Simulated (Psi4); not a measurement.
# CH$_{5}$BGeO: single-point calculation

The run: single-point calculation of CH$_{5}$BGeO, SMILES [BH2][GeH2][CH]=O. Method and program: PBE0/def2-TZVPP, RKS (Psi4 1.11).

The geometry comes from this level: PBE0-D4/def2-TZVP.

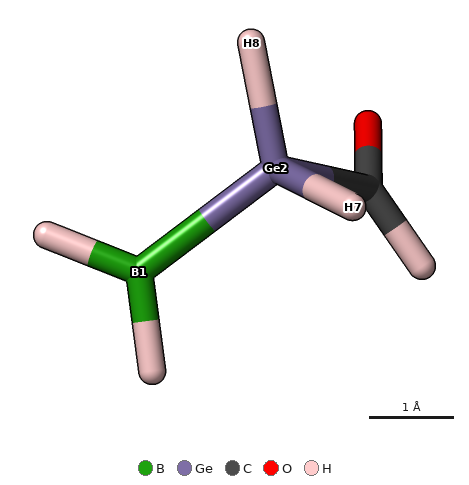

**Figure 1.** The input geometry (stick view, seen at a tilt; atoms are numbered from 1 in the order of the input). Sticks mark near contacts. Bond lengths as drawn: B–Ge 2.05 Å, B–H 1.19 Å, C–Ge 2.02 Å, C–H 1.12 Å, C–O 1.20 Å and Ge–H 1.53 to 1.54 Å.

### Input (input.in)
```
memory 1.6 GB

molecule mol {
  B     -0.961500     1.346800    -0.431300
  Ge     0.739100     0.233600    -0.157300
  C      0.136900    -1.567100     0.540000
  O      0.054500    -2.542700    -0.147600
  H     -1.354200     1.631800    -1.521100
  H     -1.605300     1.676900     0.519000
  H      1.619500     0.818700     0.965600
  H      1.590500    -0.027500    -1.406800
  H     -0.130800    -1.616800     1.622200
  symmetry c1
}

set {
  basis              def2-TZVPP
  scf_type           df
  damping_percentage 30
}

e, wfn = energy('pbe0', return_wfn=True)
```

Machine: 1 thread of Intel Xeon (Granite Rapids), 16 GiB of memory available, shared host.

Launch command:
```bash
psi4 -n 1 input.in input.out
```

### Log
```
Psi4 1.11 release

   => Loading Basis Set <=

    Name: DEF2-TZVPP
    Role: ORBITAL
    Keyword: BASIS

         ---------------------------------------------------------
                                   SCF
                              RKS Reference
                        1 Threads,   1525 MiB Core
         ---------------------------------------------------------

  ==> Geometry <==

    Molecular point group: c1
    Full point group: C1

    Geometry (in Angstrom), charge = 0, multiplicity = 1:

       Center              X                  Y                   Z               Mass
    ------------   -----------------  -----------------  -----------------  -----------------
         B           -1.357253347992     1.557690688742    -0.328924608941    11.009305360000
         GE           0.343346652008     0.444490688742    -0.054924608941    73.921177761000
         C           -0.258853347992    -1.356209311258     0.642375391059    12.000000000000
         O           -0.341253347992    -2.331809311258    -0.045224608941    15.994914619570
         H           -1.749953347992     1.842690688742    -1.418724608941     1.007825032230
         H           -2.001053347992     1.887790688742     0.621375391059     1.007825032230
         H            1.223746652008     1.029590688742     1.067975391059     1.007825032230
         H            1.194746652008     0.183390688742    -1.304424608941     1.007825032230
         H           -0.526553347992    -1.405909311258     1.724575391059     1.007825032230

  Running in c1 symmetry.

  Rotational constants: A =      0.31107  B =      0.09631  C =      0.08220 [cm^-1]
  Rotational constants: A =   9325.73848  B =   2887.37717  C =   2464.18664 [MHz]
  Nuclear repulsion =  231.970287211254714

  Charge       = 0
  Multiplicity = 1
  Electrons    = 56
  Nalpha       = 28
  Nbeta        = 28

  ==> Algorithm <==

  SCF Algorithm Type is DF.
  DIIS enabled.
  MOM disabled.
  Fractional occupation disabled.
  Guess Type is SAD.
  Energy threshold   = 1.00e-06
  Density threshold  = 1.00e-06
  Integral threshold = 1.00e-12

  ==> Primary Basis <==

  Basis Set: DEF2-TZVPP
    Blend: DEF2-TZVPP
    Number of shells: 79
    Number of basis functions: 211
    Number of Cartesian functions: 238
    Spherical Harmonics?: true
    Max angular momentum: 3

  ==> DFT Potential <==

   => LibXC <=

    Version 7.1.2

   => Composite Functional: PBE0 <=

    PBE0 Hyb-GGA Exchange-Correlation Functional

    Deriv               =              1
    GGA                 =           TRUE
    Meta                =          FALSE

    Exchange Hybrid     =           TRUE
    MP2 Hybrid          =          FALSE

   => Exchange Functionals <=

    0.7500   Perdew, Burke & Ernzerhof

   => Exact (HF) Exchange <=

    0.2500               HF

   => Correlation Functionals <=

    1.0000   Perdew, Burke & Ernzerhof

   => LibXC Density Thresholds  <==

    XC_HYB_GGA_XC_PBEH:  1.00E-15

   => Molecular Quadrature <=

    Radial Scheme          =       TREUTLER
    Pruning Scheme         =           NONE
    Nuclear Scheme         =       TREUTLER

    Blocking Scheme        =         OCTREE
    BS radius alpha        =              1
    Pruning alpha          =              1
    Radial Points          =             75
    Spherical Points       =            302
    Total Points           =         195190
    Total Blocks           =           1510
    Max Points             =            256
    Max Functions          =            207
    Weights Tolerance      =       1.00E-15

   => Loading Basis Set <=

    Name: (DEF2-TZVPP AUX)
    Role: JKFIT
    Keyword: DF_BASIS_SCF

  ==> Integral Setup <==

  DFHelper Memory: AOs need 0.198 GiB; user supplied 0.299 GiB.
  SCF_SUBTYPE=INCORE selected. In-core MEM_DF algorithm will be used.
  Using in-core AOs.

  ==> MemDFJK: Density-Fitted J/K Matrices <==

    J tasked:                   Yes
    K tasked:                   Yes
    wK tasked:                   No
    Memory [MiB]:               306
    Algorithm:                 Core
    Schwarz Cutoff:           1E-12
    Mask sparsity (%):       4.8786
    Fitting Condition:        1E-10

   => Auxiliary Basis Set <=

  Basis Set: (DEF2-TZVPP AUX)
    Blend: DEF2-UNIVERSAL-JKFIT
    Number of shells: 165
    Number of basis functions: 583
    Number of Cartesian functions: 742
    Spherical Harmonics?: true
    Max angular momentum: 5

  Cached 100.0% of DFT collocation blocks in 0.818 [GiB].

  Minimum eigenvalue in the overlap matrix is 7.5168325287E-04.
  Reciprocal condition number of the overlap matrix is 1.1635612243E-04.
    Using symmetric orthogonalization.

  ==> Pre-Iterations <==

  SCF Guess: Superposition of Atomic Densities via on-the-fly atomic UHF (no occupation information).

   -------------------------
    Irrep   Nso     Nmo
   -------------------------
     A        211     211
   -------------------------
    Total     211     211
   -------------------------

  ==> Iterations <==

                           Total Energy        Delta E     RMS |[F,P]|

   @DF-RKS iter SAD: -2213.94047793761683   -2.21394e+03   0.00000e+00
   @DF-RKS iter   1: -2215.96116549462295   -2.02069e+00   1.51189e-02 DIIS/ADIIS
   @DF-RKS iter   2: -2201.87749024175037    1.40837e+01   4.80422e-02 DIIS/ADIIS/DAMP=30%
   @DF-RKS iter   3: -2191.96208062242295    9.91541e+00   7.76232e-03 DIIS/ADIIS/DAMP=30%
   @DF-RKS iter   4: -2209.24924145020577   -1.72872e+01   5.33583e-03 DIIS/ADIIS/DAMP=30%
   @DF-RKS iter   5: -2214.62454041854107   -5.37530e+00   3.30909e-03 DIIS/ADIIS/DAMP=30%
   @DF-RKS iter   6: -2215.72867893868579   -1.10414e+00   1.25990e-03 DIIS/ADIIS/DAMP=30%
   @DF-RKS iter   7: -2216.59338509718509   -8.64706e-01   2.59828e-04 DIIS/ADIIS/DAMP=30%
   @DF-RKS iter   8: -2217.63211486416139   -1.03873e+00   3.17499e-04 DIIS/ADIIS/DAMP=30%
   @DF-RKS iter   9: -2217.59739873658054    3.47161e-02   1.36513e-04 DIIS/ADIIS/DAMP=30%
   @DF-RKS iter  10: -2217.66246085193052   -6.50621e-02   4.63353e-05 DIIS/DAMP=30%
   @DF-RKS iter  11: -2217.72359922019359   -6.11384e-02   3.05390e-05 DIIS/DAMP=30%
   @DF-RKS iter  12: -2217.73635723358620   -1.27580e-02   2.33578e-05 DIIS/DAMP=30%
   @DF-RKS iter  13: -2217.73140229275714    4.95494e-03   5.30995e-06 DIIS/DAMP=30%
   @DF-RKS iter  14: -2217.73948337499769   -8.08108e-03   4.12271e-06 DIIS/DAMP=30%
   @DF-RKS iter  15: -2217.74068963822674   -1.20626e-03   2.65872e-06 DIIS/DAMP=30%
   @DF-RKS iter  16: -2217.74130356073738   -6.13923e-04   1.69168e-06 DIIS/DAMP=30%
   @DF-RKS iter  17: -2217.74099347636047    3.10084e-04   1.58305e-07 DIIS/DAMP=30%
   @DF-RKS iter  18: -2217.74195782486504   -9.64349e-04   4.29656e-07 DIIS/DAMP=30%
   @DF-RKS iter  19: -2217.74197535625262   -1.75314e-05   3.35774e-07 DIIS/DAMP=30%
   @DF-RKS iter  20: -2217.74190261534613    7.27409e-05   1.05699e-07 DIIS/DAMP=30%
   @DF-RKS iter  21: -2217.74204240444351   -1.39789e-04   1.11760e-07 DIIS/DAMP=30%
   @DF-RKS iter  22: -2217.74203432089689    8.08355e-06   7.01403e-08 DIIS/DAMP=30%
   @DF-RKS iter  23: -2217.74205589773055   -2.15768e-05   6.53808e-08 DIIS/DAMP=30%
   @DF-RKS iter  24: -2217.74205804199346   -2.14426e-06   5.88493e-08 DIIS/DAMP=30%
   @DF-RKS iter  25: -2217.74204676212821    1.12799e-05   2.20230e-08 DIIS/DAMP=30%
   @DF-RKS iter  26: -2217.74204569123958    1.07089e-06   2.07061e-08 DIIS/DAMP=30%
   @DF-RKS iter  27: -2217.74204842718746   -2.73595e-06   1.66326e-08 DIIS/DAMP=30%
   @DF-RKS iter  28: -2217.74204780017635    6.27011e-07   8.31512e-09 DIIS/DAMP=30%
  Energy and wave function converged.

  ==> Post-Iterations <==

   Electrons on quadrature grid:
      Ntotal   =   55.9999949516 ; deviation = -5.048e-06

    Orbital Energies [Eh]
    ---------------------

    Doubly Occupied:

       1A   -399.092141     2A    -49.911254     3A    -44.392067
       4A    -44.391624     5A    -44.391225     6A    -19.229279
       7A    -10.324480     8A     -6.821821     9A     -6.279052
      10A     -4.434690    11A     -4.433732    12A     -4.432417
      13A     -1.231607    14A     -1.230907    15A     -1.229046
      16A     -1.228117    17A     -1.228003    18A     -1.100637
      19A     -0.650509    20A     -0.576023    21A     -0.512444
      22A     -0.484727    23A     -0.432589    24A     -0.425307
      25A     -0.389935    26A     -0.348659    27A     -0.321338
      28A     -0.256623

    Virtual:

      29A     -0.101314    30A     -0.046190    31A      0.040226
      32A      0.049420    33A      0.054840    34A      0.067782
      35A      0.086703    36A      0.099294    37A      0.112205
      38A      0.131645    39A      0.139594    40A      0.153067
      41A      0.172439    42A      0.178226    43A      0.220886
      44A      0.237309    45A      0.252431    46A      0.283532
      47A      0.311554    48A      0.323606    49A      0.335554
      50A      0.366697    51A      0.370677    52A      0.393414
      53A      0.409048    54A      0.426339    55A      0.427487
      56A      0.450686    57A      0.457510    58A      0.467802
      59A      0.483139    60A      0.514364    61A      0.530966
      62A      0.534037    63A      0.585320    64A      0.587858
      65A      0.631836    66A      0.648255    67A      0.659891
      68A      0.680061    69A      0.715533    70A      0.752370
      71A      0.766684    72A      0.797392    73A      0.816151
      74A      0.842627    75A      0.853909    76A      0.879061
      77A      0.911498    78A      0.925623    79A      0.931913
      80A      0.955752    81A      0.976587    82A      0.990916
      83A      1.017385    84A      1.031897    85A      1.055737
      86A      1.068265    87A      1.123102    88A      1.144254
      89A      1.177386    90A      1.203963    91A      1.243116
      92A      1.251456    93A      1.272589    94A      1.307301
      95A      1.331644    96A      1.352677    97A      1.375744
      98A      1.399278    99A      1.414953   100A      1.426994
     101A      1.445254   102A      1.465191   103A      1.481897
     104A      1.519134   105A      1.568462   106A      1.577119
     107A      1.594762   108A      1.669298   109A      1.719826
     110A      1.789985   111A      1.882477   112A      1.929523
     113A      1.946674   114A      1.961754   115A      1.974546
     116A      2.005447   117A      2.014795   118A      2.053681
     119A      2.075731   120A      2.128954   121A      2.185302
     122A      2.206956   123A      2.220733   124A      2.253207
     125A      2.265922   126A      2.320898   127A      2.523530
     128A      2.559752   129A      2.586301   130A      2.671611
     131A      2.724444   132A      2.740040   133A      2.786873
     134A      2.790132   135A      2.802096   136A      2.831615
     137A      2.909490   138A      2.928643   139A      2.966790
     140A      2.993303   141A      3.018374   142A      3.028410
     143A      3.041949   144A      3.118585   145A      3.155932
     146A      3.189792   147A      3.255726   148A      3.266152
     149A      3.324120   150A      3.334809   151A      3.361265
     152A      3.392996   153A      3.408771   154A      3.470976
     155A      3.488830   156A      3.539321   157A      3.603281
     158A      3.619200   159A      3.626388   160A      3.636931
     161A      3.660886   162A      3.701041   163A      3.719082
     164A      3.754728   165A      3.801407   166A      3.855531
     167A      3.871633   168A      3.889150   169A      3.912260
     170A      3.931974   171A      3.940316   172A      3.980479
     173A      4.049468   174A      4.096715   175A      4.122298
     176A      4.150324   177A      4.182733   178A      4.189243
     179A      4.277538   180A      4.316743   181A      4.347381
     182A      4.398782   183A      4.423095   184A      4.495553
     185A      4.573471   186A      4.600564   187A      4.696167
     188A      4.701971   189A      4.794693   190A      4.832512
     191A      4.900031   192A      4.991762   193A      5.044287
     194A      5.135210   195A      5.163909   196A      5.198678
     197A      5.233786   198A      5.573834   199A      5.723600
     200A      6.109545   201A      6.342197   202A      6.349834
     203A      6.376981   204A      6.433650   205A      6.584406
     206A      6.782163   207A      6.943510   208A      7.061591
     209A     14.976998   210A     23.070843   211A     43.819189

    Final Occupation by Irrep:
              A
    DOCC [    28 ]
    NA   [    28 ]
    NB   [    28 ]

  @DF-RKS Final Energy: -2217.74204780017635

   => Energetics <=

    Nuclear Repulsion Energy =            231.9702872112547141
    One-Electron Energy =               -3547.6302185727599863
    Two-Electron Energy =                1172.3146142983810023
    DFT Exchange-Correlation Energy =     -74.3967307370518967
    Empirical Dispersion Energy =           0.0000000000000000
    VV10 Nonlocal Energy =                  0.0000000000000000
    Total Energy =                      -2217.7420478001758966

Computation Completed

Properties will be evaluated at   0.000000,   0.000000,   0.000000 [a0]

Properties computed using the SCF density matrix

 Multipole Moments:

 ------------------------------------------------------------------------------------
     Multipole            Electronic (a.u.)      Nuclear  (a.u.)        Total (a.u.)
 ------------------------------------------------------------------------------------

 L = 1.  Multiply by 2.5417464519 to convert [e a0] to [Debye]
 Dipole X            :          3.6048976           -3.6686907           -0.0637930
 Dipole Y            :          3.0977120           -2.3470803            0.7506317
 Dipole Z            :         -1.0696733            1.4759175            0.4062442
 Magnitude           :                                                    0.8558924

 ------------------------------------------------------------------------------------

	total time  =         23 seconds =       0.38 minutes

    Psi4 run time: 0:00:23.15
```

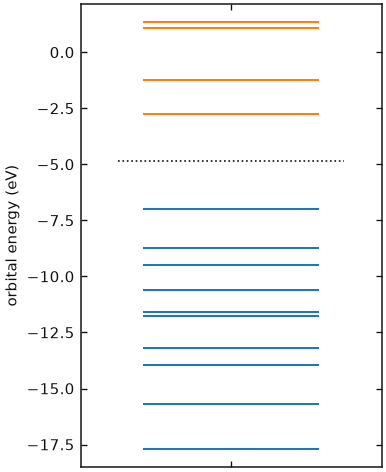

**Figure 2.** Orbital energies near the frontier; the dotted line parts filled from empty levels, and levels within 0.02 eV of each other stand side by side. Highest filled −6.98 eV, lowest empty −2.76 eV, 4.22 eV apart.

### Summary

```tsv
quantity	value
outcome	converged
total energy	−2217.742048 hartree
basis functions	211
HOMO	−6.98 eV
LUMO	−2.76 eV
dipole moment	2.18 D
wall time	24 s
peak memory	1.3 GiB
```
